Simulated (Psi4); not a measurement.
**NaCl (SMILES [Na][Cl]) at B3LYP/6-31G(d) (spherical functions)**

What is the vertical ionisation energy of NaCl at B3LYP/6-31G* (spherical functions)? 

Program for the calculation: Psi4 1.11.

### Step 1. The system as given

The species is NaCl (2 atoms), meant as a singlet with charge 0. SMILES: `[Na][Cl]`. Geometry: relaxed at PBE0-D4/def2-TZVP.

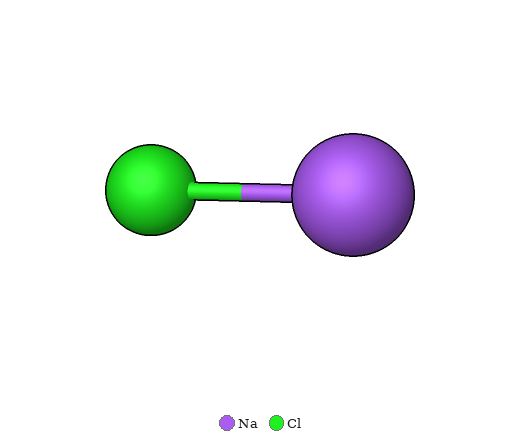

Viewed from a chosen angle; sodium purple, chlorine green.

### Step 2. A single-point energy at B3LYP/6-31G(d) (spherical functions)

clna.xyz reads:

```xyz
2
ClNa
Na    -0.989600     0.304100    -0.517000
Cl     1.019100    -0.364200     0.521000
```

calc.py reads:

```python
import psi4

psi4.set_memory(1600000000)
psi4.set_num_threads(1)
psi4.set_output_file('output.dat', False)

with open('clna.xyz') as f:
    atoms = ''.join(f.readlines()[2:])
geom = psi4.geometry('0 1\n' + atoms + 'symmetry c1\nno_reorient\nno_com')

psi4.set_options({
    'puream': True,
    'e_convergence': 1e-09,
    'd_convergence': 1e-08,
    'scf_type': 'pk',
    'dft_radial_points': 99,
    'dft_spherical_points': 590,
})

result = psi4.energy('b3lyp/6-31G*', molecule=geom)
print(f'total energy {result:.8f} hartree = {result * 27.211386:.5f} eV')
for k, v in sorted(psi4.core.scalar_variables().items()):
    print(f'{k:45s} {v:18.10f}')
```

Command:

```bash
python calc.py
```

output.dat (excerpt; [...] marks lines left out):

```text
[...]
  Running in c1 symmetry.
[...]
  Nuclear repulsion =   41.970734265337242
[...]
  Multiplicity = 1
[...]
  Nalpha       = 14
  Nbeta        = 14
[...]
    Number of basis functions: 36
[...]
   @RKS iter   1:  -622.46943904641807   -2.22953e-01   9.48565e-03 DIIS/ADIIS
[...]
   @RKS iter   9:  -622.55695806230847    3.41061e-13   1.33715e-09 DIIS
[...]
    Orbital Energies [Eh]
    ---------------------
    Doubly Occupied:
       1A   -101.406614     2A    -38.522893     3A     -9.337302
       4A     -7.095221     5A     -7.093567     6A     -7.093567
       7A     -2.262918     8A     -1.194900     9A     -1.194900
      10A     -1.193338    11A     -0.684403    12A     -0.242408
      13A     -0.224509    14A     -0.224509
[...]
  @RKS Final Energy:  -622.55695806230847
   => Energetics <=
    Nuclear Repulsion Energy =             41.9707342653372422
    One-Electron Energy =                -948.9668288846409041
    Two-Electron Energy =                 318.9142627081380965
    DFT Exchange-Correlation Energy =     -34.4751261511428453
    Empirical Dispersion Energy =           0.0000000000000000
    VV10 Nonlocal Energy =                  0.0000000000000000
    Total Energy =                       -622.5569580623084676
[...]
 Multipole Moments:
 ------------------------------------------------------------------------------------
     Multipole            Electronic (a.u.)      Nuclear  (a.u.)        Total (a.u.)
 ------------------------------------------------------------------------------------
 L = 1.  Multiply by 2.5417464519 to convert [e a0] to [Debye]
 Dipole X            :        -15.0503057           12.1681355           -2.8821702
 Dipole Y            :          6.3376334           -5.3787275            0.9589059
 Dipole Z            :         -7.4797994            5.9904318           -1.4893676
 Magnitude           :                                                    3.3829901
[...]
```

The script printed:

```text
total energy -622.55695806 hartree = -16940.63769 eV
CURRENT ENERGY                                   -622.5569580623
CURRENT REFERENCE ENERGY                         -622.5569580623
DD SOLVATION ENERGY                                 0.0000000000
DFT FUNCTIONAL TOTAL ENERGY                      -622.5569580623
DFT TOTAL ENERGY                                 -622.5569580623
DFT VV10 ENERGY                                     0.0000000000
DFT XC ENERGY                                     -34.4751261511
GRID ELECTRONS ALPHA                               13.9999997256
GRID ELECTRONS BETA                                13.9999997256
GRID ELECTRONS TOTAL                               27.9999994512
NUCLEAR REPULSION ENERGY                           41.9707342653
ONE-ELECTRON ENERGY                              -948.9668288846
PCM POLARIZATION ENERGY                             0.0000000000
PE ENERGY                                           0.0000000000
SCF ITERATION ENERGY                             -622.5569580623
SCF ITERATIONS                                      9.0000000000
SCF TOTAL ENERGY                                 -622.5569580623
TWO-ELECTRON ENERGY                               318.9142627081
XC GRID RADIAL POINTS                              99.0000000000
XC GRID SPHERICAL POINTS                          590.0000000000
XC GRID TOTAL POINTS                           111091.0000000000
```

It took 2.1 s on 1 thread of Intel Xeon 6975P-C (Granite Rapids), shared host; peak memory 0.3 GiB.

### Step 3. The doublet cation: energy and gradient at UB3LYP/6-31G(d) (spherical functions)

run.py reads:

```python
import psi4

psi4.set_memory('1600 MB')
psi4.set_num_threads(1)
psi4.set_output_file('clna.out', False)

m = psi4.geometry("""
1 2
Na    -0.989600     0.304100    -0.517000
Cl     1.019100    -0.364200     0.521000
units angstrom
symmetry c1
no_reorient
no_com
""")

options = {'reference': 'uks', 'puream': True, 'e_convergence': 1e-09, 'd_convergence': 1e-08, 'scf_type': 'pk', 'dft_radial_points': 99, 'dft_spherical_points': 590, 'maxiter': 100}
psi4.set_options(options)

energy_value, wavefunction = psi4.gradient("b3lyp/6-31G*", return_wfn=True)
print('gradient / Eh bohr^-1')
print(energy_value.np.round(6))
print(f'energy = {wavefunction.energy():.10f} Eh')
for k, v in sorted(psi4.core.scalar_variables().items()):
    print(f'{k:45s} {v:18.10f}')
```

Command:

```bash
python run.py
```

clna.out (excerpt; [...] marks lines left out):

```text
[...]
  Running in c1 symmetry.
[...]
  Nuclear repulsion =   41.970734265337242
[...]
  Multiplicity = 2
[...]
  Nalpha       = 14
  Nbeta        = 13
[...]
    Number of basis functions: 36
[...]
   @UKS iter   1:  -622.21109313440911    3.53928e-02   2.38975e-03 ADIIS/DIIS
[...]
   @UKS iter   8:  -622.21590948158837   -2.84217e-12   3.37607e-09 DIIS
[...]
   @S^2 Observed:                7.518968701E-01
[...]
  @UKS Final Energy:  -622.21590948158837
   => Energetics <=
    Nuclear Repulsion Energy =             41.9707342653372422
    One-Electron Energy =                -940.0562106661795951
    Two-Electron Energy =                 310.1131266774925734
    DFT Exchange-Correlation Energy =     -34.2435597582385398
    Empirical Dispersion Energy =           0.0000000000000000
    VV10 Nonlocal Energy =                  0.0000000000000000
    Total Energy =                       -622.2159094815883691
[...]
 Multipole Moments:
 ------------------------------------------------------------------------------------
     Multipole            Electronic (a.u.)      Nuclear  (a.u.)        Total (a.u.)
 ------------------------------------------------------------------------------------
 L = 1.  Multiply by 2.5417464519 to convert [e a0] to [Debye]
 Dipole X            :        -13.6566515           12.1681355           -1.4885160
 Dipole Y            :          5.8264481           -5.3787275            0.4477207
 Dipole Z            :         -6.7702498            5.9904318           -0.7798180
 Magnitude           :                                                    1.7390370
[...]
  -Total Gradient:
     Atom            X                  Y                   Z
    ------   -----------------  -----------------  -----------------
       1        0.027714312540    -0.009220627813     0.014321429990
       2       -0.027716766204     0.009221444155    -0.014322697927
[...]
```

On the terminal:

```text
gradient / Eh bohr^-1
[[ 0.027714 -0.009221  0.014321]
 [-0.027717  0.009221 -0.014323]]
energy = -622.2159094816 Eh
CURRENT ENERGY                                   -622.2159094816
CURRENT REFERENCE ENERGY                         -622.2159094816
DD SOLVATION ENERGY                                 0.0000000000
DFT FUNCTIONAL TOTAL ENERGY                      -622.2159094816
DFT TOTAL ENERGY                                 -622.2159094816
DFT VV10 ENERGY                                     0.0000000000
DFT XC ENERGY                                     -34.2435597582
GRID ELECTRONS ALPHA                               13.9999997161
GRID ELECTRONS BETA                                12.9999997676
GRID ELECTRONS TOTAL                               26.9999994838
NUCLEAR REPULSION ENERGY                           41.9707342653
ONE-ELECTRON ENERGY                              -940.0562106662
PCM POLARIZATION ENERGY                             0.0000000000
PE ENERGY                                           0.0000000000
SCF ITERATION ENERGY                             -622.2159094816
SCF ITERATIONS                                      8.0000000000
SCF TOTAL ENERGY                                 -622.2159094816
TWO-ELECTRON ENERGY                               310.1131266775
XC GRID RADIAL POINTS                              99.0000000000
XC GRID SPHERICAL POINTS                          590.0000000000
XC GRID TOTAL POINTS                           111091.0000000000
```

Wall time 3.3 s (1 thread of Intel Xeon 6975P-C (Granite Rapids), shared host); peak memory 0.31 GiB.

### Step 4. Results

Level: B3LYP/6-31G* (spherical functions).

```
                                          quantity          value
                        singlet NaCl: total energy  -622.55696 Eh
                       singlet NaCl: dipole moment         8.60 D
                         singlet NaCl: HOMO energy       -6.11 eV
                         singlet NaCl: LUMO energy       -2.06 eV
                       singlet NaCl: HOMO–LUMO gap        4.05 eV
                      doublet cation: total energy  -622.21591 Eh
doublet cation: HOMO energy (highest over α and β)      -15.07 eV
 doublet cation: LUMO energy (lowest over α and β)      -12.60 eV
                              doublet cation: ⟨S²⟩          0.752
          doublet cation: largest force on an atom     1.673 eV/Å
vertical ionisation energy (to the doublet cation)       9.280 eV
```

In words: The vertical ionisation energy comes to 9.28 eV (214 kcal/mol). The negative HOMO energy of the first species, 6.11 eV, lies 3.17 eV below that difference.
